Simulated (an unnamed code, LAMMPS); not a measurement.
# Glassy 61SiO2-13MgO-11CaO-15ZnO (mol %) (141 atoms): a short ab initio trajectory, part 3 of 3

How do the atoms of glassy 61SiO2-13MgO-11CaO-15ZnO (mol %) (141 atoms) move, and what local order do they keep?

unnamed code; Kohn-Sham DFT, PBE, PAW (set soft_2), plane waves.

The cell: 33 Si, 7 Mg, 6 Ca, 8 Zn and 87 O. The quench rate of 50 K/ps far exceeds what a furnace or splat quench reaches. The starting topology of bonds comes from the classical model. Only the Γ point is sampled, in a cell whose shortest periodic width is 12 Å.

So far, density (g/cm³): step 5 (distances and neighbours late in the run) 2.79.

### 6. Single point at the last frame

The last frame is solved once more, with the analyses that the dynamics left out.

input.yaml

```yaml
crystal:
  lattice:
    - [12.4643, 0.0, 0.0]
    - [0.0, 12.4643, 0.0]
    - [0.0, 0.0, 12.4643]
  atoms:
    - { symbol: Si, position: [0.83767, 0.57457, 0.09111] }
    - { symbol: Si, position: [0.26865, 0.22372, 0.36937] }
    - { symbol: Si, position: [0.5605, 0.87932, 0.05463] }
    - { symbol: Si, position: [0.08795, 0.21639, 0.99931] }
    - { symbol: Si, position: [0.04514, 0.32728, 0.39918] }
    - { symbol: Si, position: [0.36949, 0.89629, 0.89754] }
    - { symbol: Si, position: [0.45395, 0.36097, 0.6768] }
    - { symbol: Si, position: [0.51389, 0.08295, 0.19202] }
    - { symbol: Si, position: [0.24794, 0.88808, 0.54443] }
    - { symbol: Si, position: [0.36799, 0.43259, 0.02064] }
    - { symbol: Si, position: [0.74688, 0.63273, 0.86313] }
    - { symbol: Si, position: [0.63198, 0.69943, 0.20139] }
    - { symbol: Si, position: [0.29078, 0.79586, 0.24622] }
    - { symbol: Si, position: [0.65493, 0.2836, 0.56027] }
    - { symbol: Si, position: [0.75937, 0.87001, 0.91456] }
    - { symbol: Si, position: [0.61445, 0.9604, 0.57318] }
    - { symbol: Si, position: [0.44772, 0.80736, 0.66649] }
    - { symbol: Si, position: [0.93903, 0.01308, 0.43049] }
    - { symbol: Si, position: [0.44947, 0.5864, 0.5665] }
    - { symbol: Si, position: [0.58016, 0.48798, 0.28824] }
    - { symbol: Si, position: [0.0306, 0.4741, 0.78639] }
    - { symbol: Si, position: [0.93019, 0.26373, 0.83652] }
    - { symbol: Si, position: [0.1174, 0.5192, 0.25712] }
    - { symbol: Si, position: [0.86371, 0.6165, 0.66185] }
    - { symbol: Si, position: [0.57769, 0.47051, 0.86755] }
    - { symbol: Si, position: [0.6882, 0.52218, 0.50493] }
    - { symbol: Si, position: [0.97128, 0.71172, 0.2286] }
    - { symbol: Si, position: [0.93797, 0.90146, 0.07199] }
    - { symbol: Si, position: [0.18559, 0.9887, 0.33085] }
    - { symbol: Si, position: [0.68826, 0.27492, 0.91414] }
    - { symbol: Si, position: [0.23939, 0.66814, 0.45624] }
    - { symbol: Si, position: [0.67248, 0.2778, 0.17023] }
    [... 103 atom lines left out ...]
    - { symbol: O, position: [0.14562, 0.5845, 0.49047] }
    - { symbol: O, position: [0.85273, 0.06043, 0.34264] }
    - { symbol: O, position: [0.03769, 0.97135, 0.76176] }
    - { symbol: O, position: [0.24799, 0.73137, 0.34662] }
    - { symbol: O, position: [0.17996, 0.12826, 0.03776] }
    - { symbol: O, position: [0.90242, 0.02127, 0.10761] }
kpoints:
  mp_grid: { grid: [1, 1, 1] }
hamiltonian:
  xc: pbe
scf:
  occupations: { method: fixed }
output:
  forces: true
  stress: true
  populations: true
  dos:
    method: { smearing: { sigma: 0.1 } }
    de: 0.1
    projected: { site_lists: { Ca: [Ca], Mg: [Mg], O: [O], Si: [Si], Zn: [Zn] } }
  eigenvalues: true
  write_density: true
  write_potential: true
  volumetric_format: npy
```

Run with:

```bash
$ dft run input.yaml --threads 4 --pin off --max-ram 8192MiB --backend cpu --events-out ev --progress --plain --runs-dir out
```

Numbers of over 12 decimals in the logs are rounded to 6 here.

Output:

```text
[...]
Crystal: 141 atoms, lattice volume = 1936.438 Å³
Basis set: ecut = 420 eV, 37705 PW (Γ), exchange–correlation on 180×180×180 points (8 copies of the dense FFT grid, shifted against one another)
Bands: 581, of which v1, the nominal top of the filled ones, is band 440 counted from 1 (439 counted from 0)
Symmetry: 1 space group operations
[...]
k-points: 1
[...]
SCF iter   1: F=—  HF=-121405.494134 eV  |F-HF|=—  |Δ(HF+E_count)|=         —  Δρ=2.20e-3  dr2=1.31e-1  ethr=1.77e-3  ⟨swp⟩=4.0  Hψ=2213  notcnv=0  defer=136
[...]
SCF iter  10: F=-121405.499397 eV  HF=-121405.499397 eV  |F-HF|=7.33e-9  |Δ(HF+E_count)|=   1.16e-7  Δρ=1.66e-6  dr2=4.87e-8  ethr=1.14e-11  ⟨swp⟩=25.0  Hψ=6020  notcnv=0
SCF 1 converged in 10 iterations: F = -121405.499397 eV  dr2 = 4.87e-8
[...]
SCF converged after 10 iterations
Free energy (F): -121405.499397 eV
[...]
Internal energy: -121405.499397 eV  (E = F + TS)
E sigma→0 (E₀):  -121405.499397 eV
Fermi energy:    4.136627 eV
[...]
--- Forces (eV/Å), atoms counted from 1 ---
  atom   1  Si    -2.21636563    -1.14170930     0.38035786
  atom   2  Si    -0.79333054    -0.49765977     1.04993057
  atom   3  Si     0.35561572    -0.00484095    -1.86920775
  atom   4  Si     1.34833569     0.52485539    -0.38809471
  atom   5  Si    -0.28886827    -1.34623506    -2.02026312
  atom   6  Si     1.34865933     0.87500860    -1.81065600
  atom   7  Si     0.40314453     3.89504106    -1.56077533
  atom   8  Si    -1.42753822     0.90184236    -0.55451953
  atom   9  Si     1.18010751     5.46881741    -0.22673389
  atom  10  Si     2.65496468    -0.81000589    -1.33637711
  atom  11  Si    -0.76525913     1.31742373     1.00955760
  atom  12  Si    -0.62491380    -0.43183234    -1.75465179
  atom  13  Si     2.62057318     1.03726194    -2.98218317
  atom  14  Si     1.52159414    -1.00469913    -0.35619131
[...]
atom 140  O     -0.31433998     0.44178060    -0.22384048
  atom 141  O      0.41919950    -0.68011447     0.43399077
  max |Σ_I F_I| component: 8.25e-5 eV/Å
--- Stress (GPa, compression-positive) ---
        0.167787       0.736994      -0.438848
        0.736995       0.037110      -0.302040
       -0.438849      -0.302040       1.527697
  P = ⅓ Tr σ = 0.5775 GPa (5.775 kbar)
--- Band table (eV) ---
[...]
--- Löwdin populations: 141 sites ---
  site symbol       q [e]
     0     Si      2.2945
     1     Si      2.3284
     2     Si      2.2225
[...]
140      O      7.0082
  spilling = 0.012264 (of n_electrons = 880.000000)
```

Elapsed: 67 s, on 4 threads of Arm Neoverse V1, shared host; peak memory 3.1 GiB; 4.3 min of CPU time.

The run gave:

* free energy: -121405.4994 eV
* free energy per atom: -861.0319 eV/atom
* SCF cycles: 10
* pressure: 0.5775 GPa
* r.m.s. force component: 1.206 eV/Å
* longest force: 5.599 eV/Å
* Fermi energy: 4.137 eV
* gap (highest filled to lowest empty level): 2.756 eV
* spilling of the projection: 0.01226

Neighbours are counted within 2.16 Å (O-Si), 2.50 Å (O-Zn), 2.73 Å (O-Mg), 2.98 Å (O-Ca), the cutoffs taken from the dynamics.

Length of the force by element and coordination:

```
element  coordination  atoms  mean length of the force (eV/Å)  spread  least   most
     Ca           all      6                            0.918   0.544  0.219   1.83
     Ca             4      1                            0.219       0  0.219  0.219
     Ca             5      2                            0.970  0.0617  0.909   1.03
     Ca             6      1                            0.315       0  0.315  0.315
     Ca             7      2                             1.52   0.312   1.20   1.83
     Mg           all      7                             1.21   0.565  0.430   2.15
     Mg             4      4                             1.39   0.669  0.430   2.15
     Mg             5      2                            0.963   0.262  0.701   1.22
     Mg             6      1                            0.969       0  0.969  0.969
      O           all     87                             1.65   0.830  0.436   3.98
      O             2     40                             1.60   0.796  0.436   3.39
      O             3     37                             1.71   0.903  0.587   3.98
      O             4     10                             1.62   0.643  0.916   2.97
     Si           all     33                             2.72    1.18   1.35   5.60
     Zn           all      8                            0.998   0.391  0.436   1.59
     Zn             4      7                             1.07   0.368  0.436   1.59
     Zn             5      1                            0.509       0  0.509  0.509
```

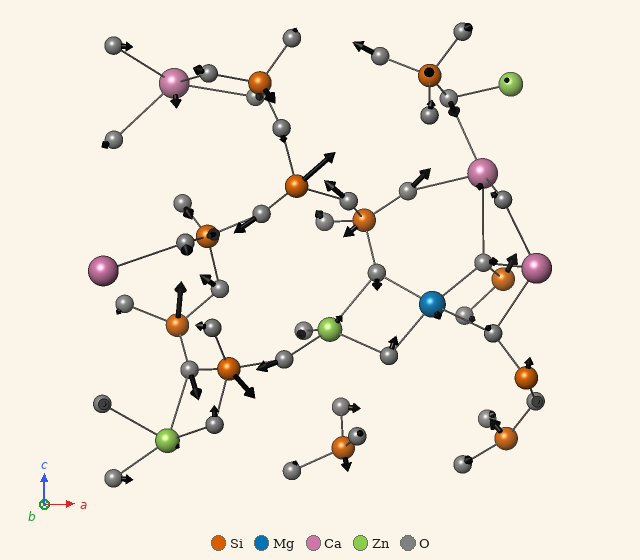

Forces as arrows; the longest in the cell is 5.60 eV/Å. Drawn is a slice 4 Å thick, seen along the normal of the ac plane.

Löwdin charges by element and coordination (they lack the spilled electrons, 0.077 e an atom on average):

```csv
element,coordination,atoms,mean charge (e),spread,least,most
Ca,all,6,1.76,0.0259,1.73,1.80
Ca,4,1,1.80,0,1.80,1.80
Ca,5,2,1.75,0.0114,1.74,1.76
Ca,6,1,1.78,0,1.78,1.78
Ca,7,2,1.73,0.0035,1.73,1.73
Mg,all,7,1.63,0.0206,1.59,1.66
Mg,4,4,1.64,0.0102,1.63,1.66
Mg,5,2,1.60,0.0175,1.59,1.62
Mg,6,1,1.64,0,1.64,1.64
O,all,87,-0.905,0.126,-1.31,-0.759
O,2,40,-0.804,0.0548,-1.01,-0.759
O,3,37,-0.973,0.0856,-1.08,-0.801
O,4,10,-1.06,0.133,-1.31,-0.847
Si,all,33,1.69,0.0537,1.59,1.78
Zn,all,8,1.48,0.0132,1.47,1.51
Zn,4,7,1.48,0.0137,1.47,1.51
Zn,5,1,1.47,0,1.47,1.47
```

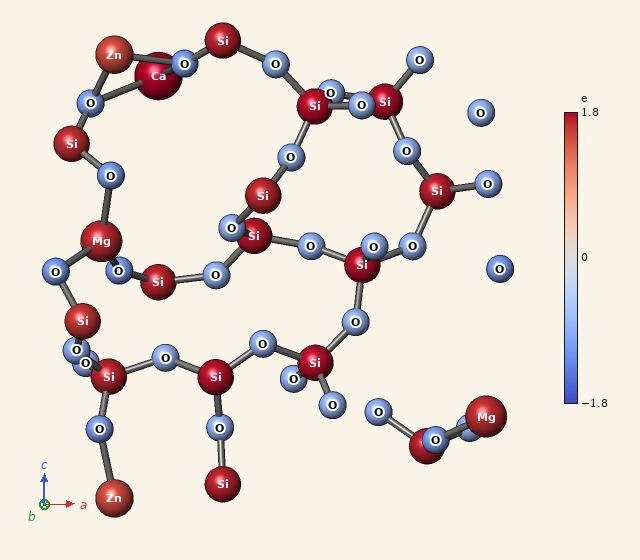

Atoms coloured by Löwdin charge. Drawn is a slice 4 Å thick, seen along the normal of the ac plane. Bonds to atoms that aren't drawn are left out.

States in the cell by windows of 1 eV, zero at the Fermi level; the larger projections on atomic orbitals stand beside the total:

| from (eV) | to (eV) | total | O p | Zn d | Si p | O s |
| --- | --- | --- | --- | --- | --- | --- |
| -18 | -17 | 44.1 | 0.6 | 0.1 | 5.4 | 34.7 |
| -17 | -16 | 16.2 | 0.2 | 0.0 | 1.9 | 13.1 |
| -16 | -15 | 3.9 | 0.0 | 0.1 | 0.0 | 3.4 |
| -15 | -14 | 0.1 | 0.0 | 0.0 | 0.0 | 0.1 |
| -14 | -11 | 0.0 | 0.0 | 0.0 | 0.0 | 0.0 |
| -11 | -10 | 2.0 | 1.3 | 0.0 | 0.1 | 0.1 |
| -10 | -9 | 16.9 | 11.2 | 0.1 | 0.9 | 0.9 |
| -9 | -8 | 17.3 | 11.7 | 0.2 | 1.4 | 1.0 |
| -8 | -7 | 27.9 | 19.5 | 1.0 | 3.6 | 1.0 |
| -7 | -6 | 48.0 | 28.1 | 11.6 | 5.7 | 0.7 |
| -6 | -5 | 81.4 | 37.7 | 33.8 | 5.4 | 1.6 |
| -5 | -4 | 89.3 | 57.7 | 19.6 | 5.6 | 2.9 |
| -4 | -3 | 93.2 | 77.6 | 6.2 | 3.9 | 2.1 |
| -3 | -2 | 105.0 | 95.1 | 3.2 | 2.3 | 1.2 |
| -2 | -1 | 84.6 | 78.3 | 2.4 | 1.3 | 0.6 |
| -1 | 0 | 35.9 | 32.7 | 1.4 | 0.5 | 0.2 |
| 0 | 1 | 0.5 | 0.5 | 0.0 | 0.0 | 0.0 |
| 1 | 2 | 0.0 | 0.0 | 0.0 | 0.0 | 0.0 |
| 2 | 3 | 2.0 | 0.1 | 0.0 | 0.0 | 0.4 |
| 3 | 4 | 6.7 | 1.1 | 0.0 | 0.4 | 0.8 |
| 4 | 5 | 17.1 | 1.6 | 0.0 | 1.5 | 1.5 |

With fixed occupations the program's Fermi level is the highest filled level; weight inside the gap is the broadening of levels at its edges.

Between -26 and -18 eV lie 146 more states.

The stored curve holds about 812 of the 880 electrons; the rest, give or take the few that broadening carries across the Fermi level, lie in deeper levels below its range.

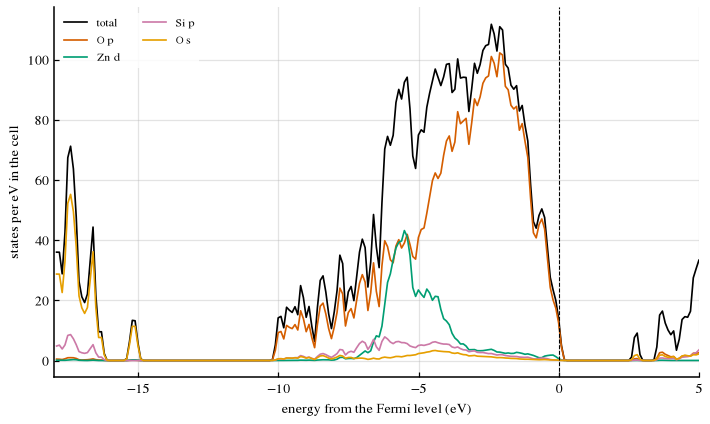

Total and projected density of states, with the broadening of the input.

The levels nearest the highest filled one (over half full), pooled over k-points and spins:

```csv
level less the highest filled one (eV),occupation
-0.428,2
-0.35,2
-0.300,2
-0.193,2
-0.127,2
0,2
2.76,0
3.60,0
3.69,0
3.85,0
4.07,0
4.37,0
```

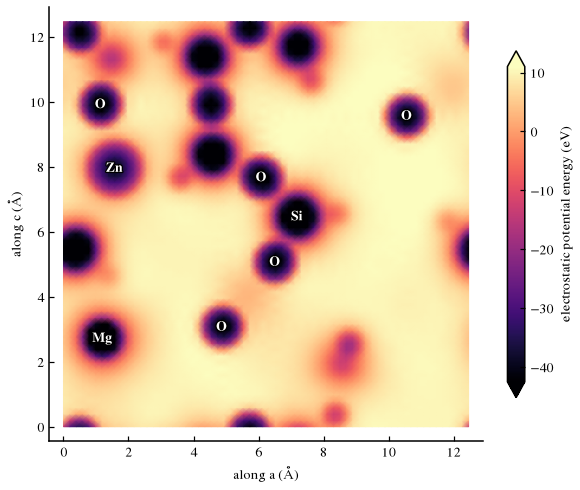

Electrostatic potential energy in the ac plane at fractional y = 0.455, with atoms of Si and Mg and Zn and O within 0.2 Å of it. With pseudopotentials it is smooth inside the atoms' cores, unlike the true potential. The map starts off the cell's origin, so that atoms lie inside it.

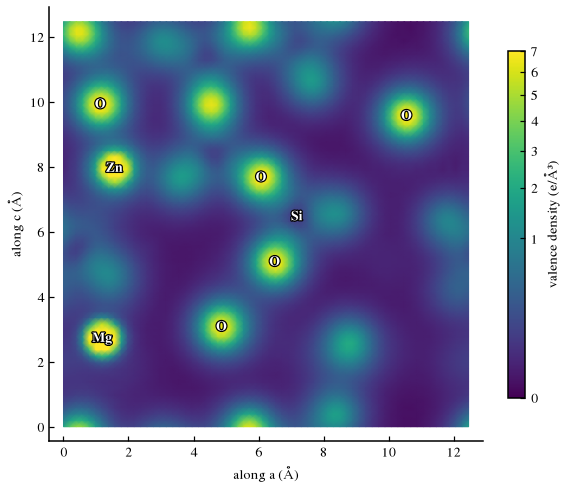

Valence density in the ac plane at fractional y = 0.455, with atoms of Si and Mg and Zn and O within 0.2 Å of it. It is the smooth field of the valence electrons, not physical close to the nuclei. The map starts off the cell's origin, so that atoms lie inside it. The colour scale is stretched toward low values.

Mean Löwdin charges: Ca +1.76, Mg +1.63, O -0.90, Si +1.69, Zn +1.48 e (they miss 1.2 % of the electrons, so they add up to more than the cell's charge).

The surroundings of O138, which has 4 bonded neighbours where the commonest count for O is 2, nearest first, numbered as they follow in the input and with coordinates relative to it.

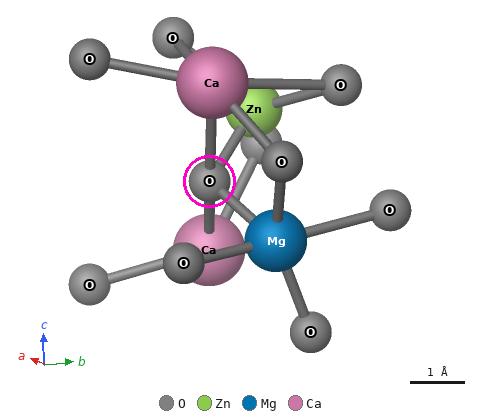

The atoms of the table, within 3.7 Å (arrows a, b, c point along x, y, z); some may hide others; the central atom is ringed.

| atom | x | y | z | distance (Å) | bonds | Löwdin charge (e) | Fx | Fy | Fz (eV/Å) |
| --- | --- | --- | --- | --- | --- | --- | --- | --- | --- |
| O138 | 0.00 | 0.00 | 0.00 | 0.00 | 4 | -1.29 | -0.81 | 0.51 | -0.55 |
| Zn49 | -1.01 | 0.51 | 1.49 | 1.87 | 4 | 1.47 | -0.13 | 0.40 | 0.12 |
| Mg39 | 0.46 | 1.49 | -1.30 | 2.03 | 5 | 1.59 | 0.78 | -0.05 | 0.95 |
| Ca46 | -1.91 | -0.76 | -0.97 | 2.27 | 5 | 1.74 | -0.19 | -0.50 | -0.73 |
| Ca45 | 1.79 | 0.76 | 1.55 | 2.49 | 7 | 1.73 | 0.10 | -0.81 | -1.64 |
| O68 | 1.99 | 0.23 | -1.86 | 2.74 | 3 | -0.99 | 0.73 | -1.43 | -1.27 |
| O63 | -0.06 | -0.72 | 2.78 | 2.87 | 4 | -1.00 | 1.52 | -0.21 | -0.10 |
| O84 | 2.00 | 2.22 | -0.07 | 2.99 | 4 | -1.31 | 0.29 | -0.55 | -0.98 |
| O113 | -2.84 | -0.04 | 1.14 | 3.06 | 4 | -1.02 | 0.90 | 2.00 | -2.00 |
| O76 | -0.33 | 2.52 | 1.70 | 3.06 | 4 | -0.85 | -0.48 | -0.94 | 0.40 |
| O95 | -0.84 | 1.67 | -2.85 | 3.41 | 3 | -1.08 | -0.75 | -2.50 | -1.94 |
| O131 | -1.01 | 3.22 | -0.62 | 3.43 | 3 | -1.02 | -0.59 | -0.42 | 1.54 |
| O98 | 2.63 | -1.37 | 2.01 | 3.58 | 4 | -1.04 | -1.33 | -0.88 | 0.53 |
| O108 | -1.48 | -2.99 | -1.53 | 3.68 | 3 | -1.01 | -0.79 | -0.13 | 0.43 |

The column of bonds counts only the pairs O-Si within 2.16 Å, O-Zn within 2.50 Å, O-Mg within 2.73 Å, O-Ca within 2.98 Å; other neighbours, such as metal atoms beside each other in a compound, aren't counted, and periodic images can show an atom twice.

### 7. What came out

| Item | Value |
| --- | --- |
| mean temperature, second half | 611.7 K |
| temperature swing, second half | 17.19 K |
| mean pressure, second half | 0.8334 GPa |
| slope of the conserved energy against time, by least squares | 0.0448 meV/atom/ps |
| free energy per atom | -861.0319 eV/atom |
| pressure | 0.5775 GPa |
| r.m.s. force component | 1.206 eV/Å |
| gap (highest filled to lowest empty level) | 2.756 eV |
| wall time of the 3 DFT runs | 44 min |

**Reading.** Over the second half of 110 fs the temperature averages 612 K with swings of 17 K r.m.s. The conserved energy stays within 0.088 meV/atom, peak to peak. The count of bonds goes from 225 in the first frame to 231 in the last, by one set of cutoffs: 2 pairs passed out of them and 8 came within. The run spans 0.11 ps, too short for its means to be equilibrium values. Counting bonds as in the table, 33 % of Ca atoms have 5 and as many 7, 57 % of Mg atoms have 4, 46 % of O atoms have 2 and all Si atoms have 4 bonded neighbours. Counting bonds to Si alone, not to Zn, 54 % of the oxygens join two of these atoms and 44 % one; 2 % join none. The highest filled and lowest empty levels differ by 2.76 eV (at Γ alone); a semilocal functional tends to put such gaps too low. In a disordered cell it changes from sample to sample, and tail or defect levels can set it.

What to keep in mind: The starting topology of bonds comes from the classical model; in DFT 2 of its 225 bonded pairs passed out of the cutoffs and 8 came within them. The pressure of a single frame lacks the kinetic term, about 0.61 GPa here.

[Logs are printed without paths, hosts, clocks, repeated set-up lines and the standing remarks that a program may print on its own settings, such as how far it seeks lower states.]

[Hosts, paths, dates, database ids (printed as entryN), source tags and the programs' standing remarks are cut or masked in the printed files.]
